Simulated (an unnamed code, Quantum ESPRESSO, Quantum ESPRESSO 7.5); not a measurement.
# tetragonal CuI, 1 layer against a metal electrode

Wanted: the capacitance of tetragonal CuI, 1 layer by the effective screening medium.

Calculated with Quantum ESPRESSO 7.5; plane-wave DFT, PBEsol, GBRV ultrasoft pseudopotentials (geometry by the unnamed code with PAW datasets; geometry under PBE).

### 1. The starting structure

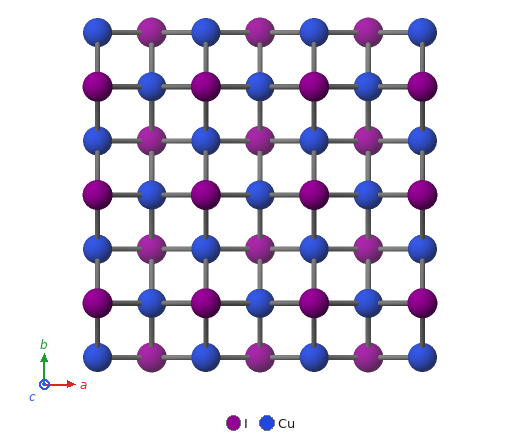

The cell as given, from above (iodine purple, copper blue). 3×3×1 cells are drawn. Some periodic images of atoms are drawn too.

The cell holds 4 atoms: 2 I and 2 Cu. Its edges and angles: a = 4.200 Å, b = 4.200 Å, c = 19.375 Å, α = 90.0°, β = 90.0°, γ = 90.0°. It derives from CuI. Vacuum lies along c.

### 2. Geometry from the unnamed code

The geometry comes first, from a plane-wave PAW code, so that the later runs on this slab share one structure.

The input, input.yaml:

```yaml
crystal:
  lattice:
    - [4.2, 0.0, 0.0]
    - [0.0, 4.2, 0.0]
    - [0.0, 0.0, 19.374988]
  atoms:
    - { symbol: I, position: [0.5, 0.0, 0.4129034815] }
    - { symbol: Cu, position: [0.0, 0.0, 0.5] }
    - { symbol: Cu, position: [0.5, 0.5, 0.5] }
    - { symbol: I, position: [0.0, 0.5, 0.5870965185] }
kpoints:
  mp_grid: { grid: [8, 8, 1] }
hamiltonian:
  xc: pbe
scf:
  occupations: { method: fermi_dirac, width: 0.05 }
  convergence: { dr2_threshold: 1.0e-08 }
efield:
  axis: 3
  dipole_correction: true
  ramp_position: 0.97
  ramp_width: 0.04
relax:
  f_tol: 0.01
  cell: { fix: [c, alpha, beta] }
output:
  write_potential: true
  write_density: true
  volumetric_format: npy
```

Command:

```sh
$ dft run input.yaml --threads 4 --pin off --max-ram 8192MiB --backend cpu --events-out ev --progress --plain --runs-dir out
```

Numbers of over 12 decimals in the logs are rounded to 6 here.

Output:

```text
Warning: relax.cell: scf.convergence.dr2_threshold = 1e-8 eV is looser than the 4e-10 eV advised for a relaxation that steers and ends on the stress (1e-10 eV for each atom of the cell: 4). What an SCF threshold leaves in a stress goes as its square root, and in the free energy as the threshold itself, and one threshold admits the most on a small cell: [figures from the program's tests cut] Set scf.convergence.dr2_threshold to 4e-10 eV or tighter. The threshold is an SCF's pass mark: one that does not reach it within its budget of iterations ends unconverged, or closes short of it on a stop that the run arms, and scf.convergence.dr2_threshold's page says what that costs each kind of run
Engine: dft, aarch64-unknown-linux-gnu
Pseudopotentials: kind: paw
Pseudopotential: I, paw, valence charge 17, recommended cutoff 420 eV (normal), I.paw
Pseudopotential: Cu, paw, valence charge 19, recommended cutoff 420 eV (normal), Cu.paw
Functional definition: PBE
  parameter kappa = 0.804
  parameter beta = 0.066725
  exchange = pbe_x(kappa = kappa, mu = beta*pi^2/3)
  correlation = pbe_c(beta = beta)
Crystal: 4 atoms, lattice volume = 341.775 Å³
Basis set: ecut = 420 eV, 6613 PW (Γ), exchange–correlation on 60×60×270 points (8 copies of the dense FFT grid, shifted against one another)
Bands: 44, of which v1, the nominal top of the filled ones, is band 36 counted from 1 (35 counted from 0)
Symmetry: 8 space group operations
k-points: 15 of 64
Non-local potential: I, projectors of the file, l = 0: 2, l = 1: 2, l = 2: 2, l = 3: 2
Non-local potential: Cu, projectors of the file, l = 0: 3, l = 1: 2, l = 2: 3, l = 3: 1
PAW form: soft (Blöchl's): semilocal exchange-correlation on the pseudo side does not see the compensation charge
PAW one-centre angular grid: I, 590 points (default); XC on 64 Gauss nodes
PAW one-centre angular grid: Cu, 590 points (default); XC on 64 Gauss nodes
Initial density: superposition of atomic densities (neutral atoms: chi_scale 0, normalization atom), corrected by the library's trained network
Initial wavefunctions: pseudopotential atomic-orbital guess
Functional: x = pbe(κ = 0.804, μ = 0.219515), c = pbe(β = 0.066725)
SCF iter   1: F=—  HF=-28276.695312 eV  |F-HF|=—  |Δ(HF+E_count)|=         —  Δρ=9.34e-4  dr2=4.34e-3  ethr=1.77e-3  p=-0.000 e·Å  D=-2.41e-5 V/Å  ΔV_dip=0.00 eV  dr2_dipole=8.61e-8  V_vac-E_F(+/−)=3.82/3.82 eV  ⟨swp⟩=12.5  Hψ=3457  notcnv=0  defer=2
efield: sawtooth ramp at fractional position 0.9700 (set: `efield.ramp_position`, or a place that a band, a saddle search or an elastic batch's reference lends), width 0.0400; the density the first Hamiltonian is built on has a dipole p = -0.000 e·Å; the dipole correction subtracts the counter field D = -2.41e-5 V/Å, which shifts the + side's vacuum level by +0.00 eV against the − side's; the planar-averaged density in the ramp window peaks in size at 1.5e-5 e/Å³
preconditioner: auto → Resta (q_TF=auto, 2.105 Å⁻¹)  ε∞=3.1  [insulator: Δε(μ)=2.072 eV  Ē_g=8.302 eV  σ=0.050 eV  W_gap=1.00  n_scr=48 (ndim 8)  ℏωp=12.1 eV  f_vac=0.682  D(μ)=0.00/eV (n_scr^D=0)  ε∞_Penn≈3.1  vacuum switching on, ρ_ref=5.0e-3 e/Å³]
SCF iter   2: F=—  HF=-28276.702114 eV  |F-HF|=—  |Δ(HF+E_count)|=   6.80e-3  Δρ=1.19e-3  dr2=3.77e-3  ethr=6.03e-6  p=0.000 e·Å  D=3.73e-5 V/Å  ΔV_dip=-0.00 eV  dr2_dipole=7.13e-8  V_vac-E_F(+/−)=3.81/3.81 eV  ⟨swp⟩=3.5  Hψ=1465  notcnv=0  defer=35
SCF iter   3: F=—  HF=-28276.701581 eV  |F-HF|=—  |Δ(HF+E_count)|=   5.33e-4  Δρ=3.71e-4  dr2=9.65e-4  ethr=5.24e-6  p=0.000 e·Å  D=7.22e-6 V/Å  ΔV_dip=-0.00 eV  dr2_dipole=8.06e-9  V_vac-E_F(+/−)=3.80/3.80 eV  ⟨swp⟩=2.0  Hψ=809  notcnv=0  defer=35
SCF iter   4: F=—  HF=-28276.701668 eV  |F-HF|=—  |Δ(HF+E_count)|=   8.67e-5  Δρ=5.01e-4  dr2=5.84e-4  ethr=1.34e-6  p=-0.000 e·Å  D=-7.75e-6 V/Å  ΔV_dip=0.00 eV  dr2_dipole=9.88e-11  V_vac-E_F(+/−)=3.77/3.77 eV  ⟨swp⟩=2.0  Hψ=847  notcnv=0  defer=35
SCF iter   5: F=—  HF=-28276.701692 eV  |F-HF|=—  |Δ(HF+E_count)|=   2.43e-5  Δρ=1.10e-4  dr2=7.67e-5  ethr=8.11e-7  p=-0.000 e·Å  D=-1.56e-5 V/Å  ΔV_dip=0.00 eV  dr2_dipole=8.94e-12  V_vac-E_F(+/−)=3.75/3.75 eV  ⟨swp⟩=2.0  Hψ=886  notcnv=0  defer=35
SCF iter   6: F=—  HF=-28276.701691 eV  |F-HF|=—  |Δ(HF+E_count)|=   1.41e-6  Δρ=5.13e-5  dr2=8.70e-6  ethr=1.07e-7  p=-0.000 e·Å  D=-2.40e-5 V/Å  ΔV_dip=0.00 eV  dr2_dipole=3.63e-9  V_vac-E_F(+/−)=3.75/3.75 eV  ⟨swp⟩=2.1  Hψ=837  notcnv=0  defer=35
SCF iter   7: F=—  HF=-28276.701688 eV  |F-HF|=—  |Δ(HF+E_count)|=   3.20e-6  Δρ=1.65e-5  dr2=6.91e-7  ethr=1.21e-8  p=0.000 e·Å  D=4.35e-6 V/Å  ΔV_dip=-0.00 eV  dr2_dipole=1.58e-8  V_vac-E_F(+/−)=3.75/3.75 eV  ⟨swp⟩=2.1  Hψ=895  notcnv=0  defer=42
SCF iter   8: F=—  HF=-28276.701688 eV  |F-HF|=—  |Δ(HF+E_count)|=   2.41e-8  Δρ=2.45e-6  dr2=7.29e-8  ethr=9.60e-10  p=-0.000 e·Å  D=-2.71e-5 V/Å  ΔV_dip=0.00 eV  dr2_dipole=7.06e-9  V_vac-E_F(+/−)=3.75/3.75 eV  ⟨swp⟩=2.1  Hψ=844  notcnv=0  defer=42
SCF iter   9: F=—  HF=-28276.701688 eV  |F-HF|=—  |Δ(HF+E_count)|=  3.71e-10  Δρ=1.43e-6  dr2=2.45e-8  ethr=1.01e-10  p=-0.000 e·Å  D=-1.10e-5 V/Å  ΔV_dip=0.00 eV  dr2_dipole=4.81e-10  V_vac-E_F(+/−)=3.75/3.75 eV  ⟨swp⟩=2.3  Hψ=931  notcnv=0  defer=42
SCF iter  10: F=-28276.701688 eV  HF=-28276.701688 eV  |F-HF|=8.73e-11  |Δ(HF+E_count)|=   9.81e-9  Δρ=4.69e-7  dr2=5.81e-10  ethr=1.39e-11  p=-0.000 e·Å  D=-1.47e-5 V/Å  ΔV_dip=0.00 eV  dr2_dipole=1.25e-11  V_vac-E_F(+/−)=3.75/3.75 eV  ⟨swp⟩=9.1  Hψ=3936  notcnv=0
SCF 1 converged in 10 iterations: F = -28276.701688 eV  dr2 = 5.81e-10
  greatest PAW one-centre occupation: 1.000 electrons in one spin orbital (limit 2), on the Cu atom at site 1 (counted from 0), in its partial waves of l = 0
relax step   1: F+E_penalty+E_count = -28276.70168774 eV  Δ(F+E_penalty+E_count) = +0.000e0 eV  max|allowed force component| = 1.830e-1 eV/Å  Δτ_max = 0.0000 Å  P = -0.381 GPa  Ω = 341.775 Å³  fix = [c, alpha, beta]  reactions: c -0.290 GPa  (10 SCF iters, accepted)
Crystal: 4 atoms, lattice volume = 336.168 Å³
Basis set: ecut = 420 eV, 6505 PW (Γ), exchange–correlation on 60×60×270 points (8 copies of the dense FFT grid, shifted against one another)
Initial density: handed on by an earlier stage of this run
Initial wavefunctions: those handed on with the density
iter 1 solved again at ethr=8.69e-6 eV; its pass at ethr=3.10e-3 eV (dr2=6.26e-3 eV) is discarded
[...]
SCF iter   5: F=—  HF=-28276.716943 eV  |F-HF|=—  |Δ(HF+E_count)|=   8.47e-7  Δρ=1.44e-5  dr2=7.84e-7  ethr=8.88e-9  p=-0.000 e·Å  D=-1.44e-5 V/Å  ΔV_dip=0.00 eV  dr2_dipole=1.32e-11  V_vac-E_F(+/−)=3.67/3.67 eV  ⟨swp⟩=2.1  Hψ=920  notcnv=0
SCF iter   6: F=—  HF=-28276.716944 eV  |F-HF|=—  |Δ(HF+E_count)|=   1.82e-7  Δρ=2.53e-6  dr2=3.13e-8  ethr=1.09e-9  p=-0.000 e·Å  D=-1.54e-5 V/Å  ΔV_dip=0.00 eV  dr2_dipole=7.47e-12  V_vac-E_F(+/−)=3.67/3.67 eV  ⟨swp⟩=2.3  Hψ=928  notcnv=0
SCF iter   7: F=-28276.716944 eV  HF=-28276.716944 eV  |F-HF|=2.69e-9  |Δ(HF+E_count)|=   5.17e-8  Δρ=8.69e-7  dr2=2.82e-9  ethr=1.39e-11  p=-0.000 e·Å  D=-1.36e-5 V/Å  ΔV_dip=0.00 eV  dr2_dipole=8.48e-11  V_vac-E_F(+/−)=3.67/3.67 eV  ⟨swp⟩=8.9  Hψ=3964  notcnv=0
SCF 3 converged in 7 iterations: F = -28276.716944 eV  dr2 = 2.82e-9
relax step   3: F+E_penalty+E_count = -28276.71694365 eV  Δ(F+E_penalty+E_count) = -4.053e-3 eV  max|allowed force component| = 2.997e-2 eV/Å  Δτ_max = 0.0213 Å  P = -0.018 GPa  Ω = 332.942 Å³  energy of the carried Pulay correction = +8.311e-4 eV  fix = [c, alpha, beta]  reactions: c +0.047 GPa  (7 SCF iters, accepted)
[...]
relax step   4: F+E_penalty+E_count = -28276.71833248 eV  Δ(F+E_penalty+E_count) = -1.389e-3 eV  max|allowed force component| = 1.425e-3 eV/Å  Δτ_max = 0.0141 Å  P = -0.011 GPa  Ω = 329.886 Å³  energy of the carried Pulay correction = +1.124e-3 eV  fix = [c, alpha, beta]  reactions: c +0.000 GPa  (7 SCF iters, accepted)
Initial wavefunctions: pseudopotential atomic-orbital guess (no wavefunctions were taken with the density)
iter 1 solved again at ethr=6.67e-6 eV; its pass at ethr=3.10e-3 eV (dr2=4.80e-3 eV) is discarded
SCF iter   1: F=—  HF=-28276.716961 eV  |F-HF|=—  |Δ(HF+E_count)|=         —  Δρ=3.44e-5  dr2=6.58e-7  ethr=6.67e-6  p=-0.000 e·Å  D=-1.45e-5 V/Å  ΔV_dip=0.00 eV  dr2_dipole=3.39e-11  V_vac-E_F(+/−)=3.67/3.67 eV  ⟨swp⟩=3.2  Hψ=4736  notcnv=0
efield: sawtooth ramp at fractional position 0.9700 (set: `efield.ramp_position`, or a place that a band, a saddle search or an elastic batch's reference lends), width 0.0400; the density the first Hamiltonian is built on has a dipole p = -0.000 e·Å; the dipole correction subtracts the counter field D = -1.45e-5 V/Å, which shifts the + side's vacuum level by +0.00 eV against the − side's; the planar-averaged density in the ramp window peaks in size at 1.4e-5 e/Å³
eigensolver tolerance schedule: the retry pair's looser diagonalisation over-reported the residual by 7300.46 of it (diagonalisation noise at an unbounded share of the residual, at the tolerance the schedule requests for it); recorded, not acted on — ethr = c·dr2/N_el stays at c = 1.0e-1
preconditioner: auto → Resta (q_TF=auto, 2.117 Å⁻¹)  ε∞=3.1  [insulator: Δε(μ)=2.107 eV  Ē_g=8.454 eV  σ=0.050 eV  W_gap=1.00  n_scr=48 (ndim 8)  ℏωp=12.3 eV  f_vac=0.677  D(μ)=0.00/eV (n_scr^D=0)  ε∞_Penn≈3.1  vacuum switching on, ρ_ref=5.2e-3 e/Å³]
SCF iter   2: F=—  HF=-28276.717094 eV  |F-HF|=—  |Δ(HF+E_count)|=   1.33e-4  Δρ=5.34e-5  dr2=5.81e-6  ethr=9.14e-10  p=-0.000 e·Å  D=-1.35e-5 V/Å  ΔV_dip=0.00 eV  dr2_dipole=2.89e-13  V_vac-E_F(+/−)=3.67/3.67 eV  ⟨swp⟩=3.7  Hψ=1677  notcnv=0
SCF iter   3: F=—  HF=-28276.717094 eV  |F-HF|=—  |Δ(HF+E_count)|=   3.22e-7  Δρ=3.55e-5  dr2=2.34e-6  ethr=9.14e-10  p=-0.000 e·Å  D=-1.34e-5 V/Å  ΔV_dip=0.00 eV  dr2_dipole=5.89e-14  V_vac-E_F(+/−)=3.67/3.67 eV  ⟨swp⟩=2.9  Hψ=1329  notcnv=0
SCF iter   4: F=-28276.717093 eV  HF=-28276.717093 eV  |F-HF|=7.15e-9  |Δ(HF+E_count)|=   8.18e-7  Δρ=2.48e-6  dr2=3.68e-9  ethr=1.39e-11  p=-0.000 e·Å  D=-1.32e-5 V/Å  ΔV_dip=0.00 eV  dr2_dipole=1.07e-14  V_vac-E_F(+/−)=3.67/3.67 eV  ⟨swp⟩=13.4  Hψ=5324  notcnv=0
SCF 5 converged in 4 iterations: F = -28276.717093 eV  dr2 = 3.68e-9
relax step   5: F+E_penalty+E_count = -28276.71709320 eV  Δ(F+E_penalty+E_count) = +1.239e-3 eV  max|allowed force component| = 1.493e-3 eV/Å  Δτ_max = 0.0000 Å  P = -0.009 GPa  Ω = 329.886 Å³  fix = [c, alpha, beta]  reactions: c +0.002 GPa  stress off target by 1.49e-2 GPa on what of the cell is left free  SCF on the basis re-selected at this cell (its energy is not comparable with the rows above)  (4 SCF iters)
basis re-selected at this cell: Δ(F+E_penalty+E_count) = +1.239e-3 eV, ΔP = +0.002 GPa vs the last step (what re-selecting the basis moved, of the pressure what is left beyond the Pulay correction that the steps carried, after the strain that the cell walked since its last selection, with what the two solves' SCF thresholds leave and, on support functions, any second-order correction that the steps lacked; it is no m [...]
WARN: The output density's exchange-correlation potential varies sharply where the density is thin. Do not read a vacuum level from v_tot or v_xc, or from such a field of the output density. On a cell that repeats whose density bears no net charge and no dipole along the vacuum's axis use v_es (v_loc + v_h of the components); under efield.dipole_correction with no amplitude use v_es + v_field, which holds any externa [...]
SCF converged after 4 iterations
Free energy (F): -28276.717093 eV
Harris-Foulkes:  -28276.717093 eV  (|F-HF|=7.15e-9)
Internal energy: -28276.717093 eV  (E = F + TS)
E sigma→0 (E₀):  -28276.717093 eV
Fermi energy:    0.590822 eV
Dipole field:    D = -0.000013 V/Å  (p = -0.000024 e·Å, saw-weighted, corrected)
Work function:   Φ+ = 3.6667 eV   Φ− = 3.6665 eV
Levels:          The Fermi level and band energies are counted from a zero that moves with the ramp; work functions are not
--- Per-component energies (eV) ---
  E_band       = -2339.544344
  E_kinetic    = 978.188992
  E_local      = -68009.126349  (includes V_loc(G=0)·N_el)
  E_nonlocal   = 626.030733
  E_hartree    = 33165.028069
  E_xc         = -430.655529
  E_vxc        = -482.232552  (∫ρ·V_xc dr)
  E_paw        = -12983.097903  (= ΣΔE_a)
  E_vpaw       = -1782.460257  (= ΣTr[D̂ρ^β])
  E_aug_tail   = 0.000534  (compensation charges beyond the density's cutoff)
  E_efield     = 0.000000  (sawtooth field / dipole correction)
  E_vefield    = 0.000186  (∫n·V_field dr)
  E_ewald      = 18376.914360
  E_smearing   = -0.000000  (= −TS)
  E_closure    = 0.000000  (closes the sum)
  Σ components = -28276.717093   (vs F -28276.717093, Δ=0.00e0)
--- Forces (eV/Å), atoms counted from 1 ---
  atom   1  I      0.00000000     0.00000000    -0.00149275
  atom   2  Cu     0.00000000     0.00000000     0.00000261
  atom   3  Cu     0.00000000     0.00000000     0.00000261
  atom   4  I      0.00000000     0.00000000     0.00148782
  max |Σ_I F_I| component: 2.97e-7 eV/Å
--- Stress (GPa, compression-positive) ---
       -0.014887       0.000000      -0.000000
        0.000000      -0.014887       0.000000
       -0.000000       0.000000       0.002316
  P = ⅓ Tr σ = -0.0092 GPa (-0.092 kbar)
--- Band table (eV; the first three rows and the last of 15) ---
  k-point 0: bands = [... 32 lower, -1.4505, -1.4446, -0.5108, -0.5108, 1.5960, 2.7353, 2.9585, 3.9662, ... 4 higher]
  k-point 1: bands = [... 32 lower, -1.3652, -1.3256, -0.7621, -0.5221, 1.9052, 2.7560, 3.5349, 3.8875, ... 4 higher]
  k-point 2: bands = [... 32 lower, -1.2385, -1.2040, -1.0813, -0.5642, 2.3734, 2.4950, 3.7857, 4.4030, ... 4 higher]
  k-point 14: bands = [... 32 lower, -1.9456, -1.9456, -1.3364, -1.3364, 2.8896, 2.8896, 3.0399, 3.0399, ... 4 higher]
--- Relaxed structure (4 steps of the walk, 4 accepted, 1 SCFs on fresh bases) ---
  F+E_penalty+E_count = -28276.71709320 eV   max|allowed force component| = 1.493e-3 eV/Å   (the final SCF, on the basis selected at the relaxed cell)
  cell:  # Å, volume = 329.8857 Å³
    - [4.126302, 0, 0]
    - [0, 4.126302, 0.0]
    - [0, 0.0, 19.374988]
  atoms:
    - { symbol: I, position: [0.500000, 0, 0.412488] }
    - { symbol: Cu, position: [0, 0, 0.500000] }
    - { symbol: Cu, position: [0.500000, 0.500000, 0.500000] }
    - { symbol: I, position: [0, 0.500000, 0.587512] }
```

Run time: 39 s. Hardware: 4 threads of Arm Neoverse N1, shared host; peak memory 0.73 GiB; 2.5 min of CPU time.

Relaxation path:

| step | energy less that of the first step (eV) | largest force component (eV/Å) | pressure (GPa) | volume (Å³) |
| --- | --- | --- | --- | --- |
| 1 | 0.0000 | 0.1830 | -0.38 | 341.77 |
| 2 | -0.0112 | 0.1034 | 0.03 | 336.17 |
| 3 | -0.0153 | 0.0300 | -0.02 | 332.94 |
| 4 | -0.0166 | 0.0014 | -0.01 | 329.89 |
| 5* | -0.0154 | 0.0015 | -0.01 | 329.89 |

Relaxation steps marked * repeat the geometry before them on a plane-wave basis chosen anew for their cell, so energy and pressure can jump there.

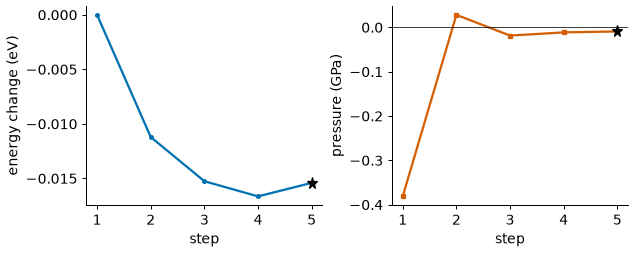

Energy and pressure along the relaxation. Stars mark steps on a basis chosen anew.

| cell as run | before | after | change |
| --- | --- | --- | --- |
| a (Å) | 4.200 | 4.126 | -1.8 % |
| b (Å) | 4.200 | 4.126 | -1.8 % |

The relaxed structure:

```xyz
4
Lattice="4.1263 0.0000 0.0000 0.0000 4.1263 0.0000 0.0000 0.0000 19.3750" Properties=species:S:1:pos:R:3
I     2.0632    0.0000    7.9919
Cu    0.0000    0.0000    9.6875
Cu    2.0632    2.0632    9.6875
I     0.0000    2.0632   11.3830
```

Numbers from this step:

| Property | Result |
| --- | --- |
| free energy | -28276.7171 eV |
| Fermi energy | 0.5908 eV |
| gap by band count | 2.107 eV |
| symmetry operations | 8 |
| dipole along the normal | -2.43e-5 e·Å |
| vacuum level at the upper face over a Fermi level inside the gap | 3.667 eV |
| vacuum level at the lower face over a Fermi level inside the gap | 3.666 eV |

(Part 1 of 4 ends here.)

[Logs are printed without paths, hosts, clocks, repeated set-up lines and the standing remarks that a program may print on its own settings, such as how far it seeks lower states.]

[Hosts, paths, dates, database ids (printed as entryN), source tags and the programs' standing remarks are cut or masked in the printed files.]

[Maps of the electrostatic potential energy from the unnamed code leave out the sawtooth potential of an applied field or a dipole correction, so their vacuum need not be flat; planar profiles and work functions include it.]
